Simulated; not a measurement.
**Nudged elastic band of CH₇BrSn (part 2 of 2)**

The same run, continued: CH₇BrSn; UKS LDA/def2-SVP. It belongs to a series of runs on one base structure; here: band between the two ends.

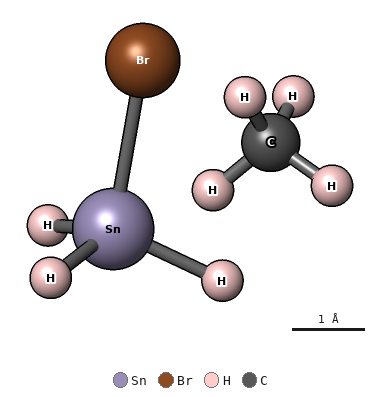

The starting structure (ball-and-stick view, seen at a tilt). Sticks mark near contacts.

## The last band as extended XYZ, continued
```
10
Properties=species:S:1:pos:R:3:forces:R:3 image=8 energy=-76900.58770
Sn   -0.7650   -0.9249   -0.2444   -0.0109   0.0045   0.0017
Br    2.9479   -0.6611    0.4875    0.0280  -0.0065   0.0025
H     0.1643   -1.5219   -1.5566   -0.0002   0.0062   0.0043
H    -0.4553   -1.8399    1.1715   -0.0041   0.0082   0.0017
H    -2.4355   -1.0055   -0.6383   -0.0116  -0.0153  -0.0051
H     1.7869    0.1548    0.2124    0.0197   0.0006  -0.0112
C    -0.3464    1.1589    0.0928   -0.0098   0.0076   0.0022
H     0.6672    1.3946    0.4854   -0.0077  -0.0188   0.0101
H    -0.4908    1.7154   -0.8548    0.0030   0.0067  -0.0006
H    -1.0730    1.5294    0.8446   -0.0065   0.0068  -0.0057
10
Properties=species:S:1:pos:R:3:forces:R:3 image=9 energy=-76900.60567
Sn   -0.8115   -0.9556   -0.1945   -0.0025  -0.0027  -0.0005
Br    2.9980   -0.5011    0.2526   -0.0029   0.0068  -0.0064
H     0.1484   -1.5745   -1.4744   -0.0011  -0.0005   0.0032
H    -0.5346   -1.8542    1.2393   -0.0031   0.0001   0.0011
H    -2.4722   -1.0561   -0.6276    0.0004  -0.0002  -0.0004
H     1.8571    0.3485    0.0092    0.0061   0.0000  -0.0039
C    -0.3446    1.1153    0.1453   -0.0038   0.0011   0.0001
H     0.5248    1.2426    0.8258   -0.0021  -0.0026   0.0089
H    -0.1517    1.6377   -0.8136    0.0116  -0.0024   0.0014
H    -1.2137    1.5974    0.6380   -0.0028   0.0004  -0.0035
10
Properties=species:S:1:pos:R:3:forces:R:3 image=10 energy=-76900.61327
Sn   -0.8494   -1.0003   -0.1585   -0.0015   0.0074   0.0012
Br    3.0248   -0.2508   -0.0710   -0.0159   0.0095   0.0012
H     0.1751   -1.6801   -1.3524   -0.0015  -0.0031   0.0014
H    -0.7255   -1.8859    1.3056    0.0038  -0.0009  -0.0049
H    -2.4779   -1.0321   -0.7076   -0.0001  -0.0029  -0.0002
H     1.8167    0.5411   -0.0451    0.0160  -0.0109   0.0012
C    -0.3021    1.0476    0.2052   -0.0005   0.0107   0.0021
H     0.3960    1.1229    1.0660   -0.0064   0.0008  -0.0088
H     0.1518    1.5036   -0.7006   -0.0029  -0.0057   0.0074
H    -1.2095    1.6340    0.4584    0.0089  -0.0049  -0.0007
```

The run was set up as follows.

## Input file
```yaml
crystal:
  periodic: [false, false, false]
  atoms:
    - { symbol: Sn, position_ang: [-0.193867, -1.7567, -0.51054] }
    - { symbol: Br, position_ang: [2.241447, -1.243958, -0.615421] }
    - { symbol: H, position_ang: [-0.361252, -3.324773, -1.183746] }
    - { symbol: H, position_ang: [-0.626769, -1.708351, 1.145924] }
    - { symbol: H, position_ang: [-0.98623, -0.555869, -1.438568] }
    - { symbol: H, position_ang: [0.880621, 1.112775, 0.26148] }
    - { symbol: C, position_ang: [-0.015055, 1.716626, 0.519216] }
    - { symbol: H, position_ang: [0.290837, 2.571704, 1.153188] }
    - { symbol: H, position_ang: [-0.486836, 2.094552, -0.408993] }
    - { symbol: H, position_ang: [-0.742798, 1.093995, 1.077559] }
magnetization:
  spin_polarized: true
basis:
  gaussian: { orbitals: def2-SVP }
hamiltonian:
  xc: lda
neb:
  order_check: false
  images: 9
  f_tol: 0.03
  max_iterations: 60
  final_atoms:
    - { symbol: Sn, position_ang: [-0.84939704, -1.00033764, -0.15846525] }
    - { symbol: Br, position_ang: [3.02479851, -0.25080339, -0.07095537] }
    - { symbol: H, position_ang: [0.17511582, -1.68006586, -1.35239843] }
    - { symbol: H, position_ang: [-0.72549235, -1.88593913, 1.30559935] }
    - { symbol: H, position_ang: [-2.47786851, -1.03206971, -0.70757058] }
    - { symbol: H, position_ang: [1.81667442, 0.54110431, -0.04510286] }
    - { symbol: C, position_ang: [-0.30208565, 1.0475708, 0.20518959] }
    - { symbol: H, position_ang: [0.39603566, 1.12294808, 1.06601875] }
    - { symbol: H, position_ang: [0.15179272, 1.50361421, -0.70060139] }
    - { symbol: H, position_ang: [-1.20947558, 1.63397933, 0.45838519] }
  initial_path:
    images:
      - { positions_ang: [[-0.193867, -1.7567, -0.51054], [2.241447, -1.243958, -0.615421], [-0.361252, -3.324773, -1.183746], [-0.626769, -1.708351, 1.145924], [-0.98623, -0.555869, -1.438568], [0.880621, 1.112775, 0.26148], [-0.015055, 1.716626, 0.519216], [0.290837, 2.571704, 1.153188], [-0.486836, 2.094552, -0.408993], [-0.742798, 1.093995, 1.077559]] }
      - { positions_ang: [[-0.23073765, -1.63419032, -0.47747413], [2.31577492, -1.13436039, -0.55377206], [-0.31469745, -3.18846728, -1.19404892], [-0.64459212, -1.68382239, 1.17087499], [-1.12050394, -0.52491028, -1.39546469], [0.9311526, 0.99435856, 0.26111306], [-0.02072769, 1.62265012, 0.48520093], [0.31797971, 2.47594496, 1.09346808], [-0.46332142, 2.00129444, -0.44968723], [-0.77022896, 1.07150358, 1.05988897]] }
      - { positions_ang: [[-0.2676083, -1.51168065, -0.44440827], [2.39010284, -1.02476278, -0.49212312], [-0.26814289, -3.05216157, -1.20435183], [-0.66241523, -1.65929377, 1.19582598], [-1.25477788, -0.49395157, -1.35236137], [0.98168419, 0.87594212, 0.26074611], [-0.02640039, 1.52867425, 0.45118585], [0.34512243, 2.38018593, 1.03374817], [-0.43980684, 1.90803689, -0.49038146], [-0.79765993, 1.04901216, 1.04221894]] }
      - { positions_ang: [[-0.30447895, -1.38917097, -0.4113424], [2.46443076, -0.91516517, -0.43047418], [-0.22158834, -2.91585585, -1.21465475], [-0.68023835, -1.63476516, 1.22077697], [-1.38905183, -0.46299285, -1.30925806], [1.03221579, 0.75752568, 0.26037917], [-0.03207308, 1.43469837, 0.41717078], [0.37226514, 2.28442689, 0.97402825], [-0.41629226, 1.81477933, -0.53107569], [-0.82509089, 1.02652074, 1.02454891]] }
      - { positions_ang: [[-0.3413496, -1.26666129, -0.37827654], [2.53875868, -0.80556756, -0.36882524], [-0.17503378, -2.77955014, -1.22495767], [-0.69806146, -1.61023655, 1.24572797], [-1.52332577, -0.43203413, -1.26615475], [1.08274739, 0.63910924, 0.26001222], [-0.03774577, 1.34072249, 0.38315571], [0.39940786, 2.18866785, 0.91430834], [-0.39277769, 1.72152177, -0.57176993], [-0.85252186, 1.00402933, 1.00687888]] }
      - { positions_ang: [[-0.37822025, -1.14415162, -0.34521067], [2.61308661, -0.69596996, -0.3071763], [-0.12847923, -2.64324442, -1.23526058], [-0.71588458, -1.58570793, 1.27067896], [-1.65759971, -0.40107541, -1.22305143], [1.13327899, 0.52069279, 0.25964528], [-0.04341847, 1.24674662, 0.34914063], [0.42655057, 2.09290881, 0.85458842], [-0.36926311, 1.62826421, -0.61246416], [-0.87995282, 0.98153791, 0.98920886]] }
      - { positions_ang: [[-0.47245561, -1.11538882, -0.30786159], [2.69542899, -0.60693664, -0.25993211], [-0.06776022, -2.45060871, -1.25868815], [-0.71780613, -1.64575417, 1.27766303], [-1.82165347, -0.52727427, -1.11995526], [1.26995807, 0.5247751, 0.19869565], [-0.0951519, 1.20691145, 0.32035042], [0.42044759, 1.89891667, 0.89687449], [-0.26505194, 1.60333421, -0.6300916], [-0.94585737, 1.11202619, 0.88304412]] }
      - { positions_ang: [[-0.56669097, -1.08662603, -0.27051251], [2.77777137, -0.51790333, -0.21268792], [-0.00704121, -2.257973, -1.28211572], [-0.71972769, -1.70580041, 1.28464711], [-1.98570723, -0.65347313, -1.01685909], [1.40663716, 0.5288574, 0.13774603], [-0.14688534, 1.16707629, 0.29156021], [0.41434461, 1.70492452, 0.93916055], [-0.16084078, 1.57840421, -0.64771905], [-1.01176192, 1.24251448, 0.77687939]] }
      - { positions_ang: [[-0.66092632, -1.05786323, -0.23316342], [2.86011375, -0.42887001, -0.16544374], [0.0536778, -2.06533728, -1.30554329], [-0.72164924, -1.76584665, 1.29163119], [-2.14976099, -0.77967199, -0.91376292], [1.54331625, 0.53293971, 0.0767964], [-0.19861878, 1.12724112, 0.26277001], [0.40824162, 1.51093237, 0.98144662], [-0.05662961, 1.55347421, -0.6653465], [-1.07766647, 1.37300276, 0.67071466]] }
      - { positions_ang: [[-0.75516168, -1.02910043, -0.19581434], [2.94245613, -0.3398367, -0.11819955], [0.11439681, -1.87270157, -1.32897086], [-0.7235708, -1.82589289, 1.29861527], [-2.31381475, -0.90587085, -0.81066675], [1.67999533, 0.53702201, 0.01584677], [-0.25035221, 1.08740596, 0.2339798], [0.40213864, 1.31694023, 1.02373268], [0.04758155, 1.52854421, -0.68297394], [-1.14357102, 1.50349104, 0.56454993]] }
      - { positions_ang: [[-0.84939704, -1.00033764, -0.15846525], [3.02479851, -0.25080339, -0.07095537], [0.17511582, -1.68006586, -1.35239843], [-0.72549235, -1.88593913, 1.30559935], [-2.47786851, -1.03206971, -0.70757058], [1.81667442, 0.54110431, -0.04510286], [-0.30208565, 1.0475708, 0.20518959], [0.39603566, 1.12294808, 1.06601875], [0.15179272, 1.50361421, -0.70060139], [-1.20947558, 1.63397933, 0.45838519]] }
```

Command:
```bash
dft run input.yaml --threads 4 --pin off --max-ram 5120MiB --backend cpu --events-out ev --progress --plain --runs-dir out
```

## Results in brief

- outcome: converged
- highest image above the start: 1.973 eV
- highest image above the end: 0.772 eV
- hardware: 4 threads of Arm Neoverse N1, 16 GiB of memory available, shared host
- wall time: 4.5 min (CPU time 16 min)
- peak memory: 0.19 GiB

## Remarks

Whether the highest image is a saddle point, and of what order, was not checked.
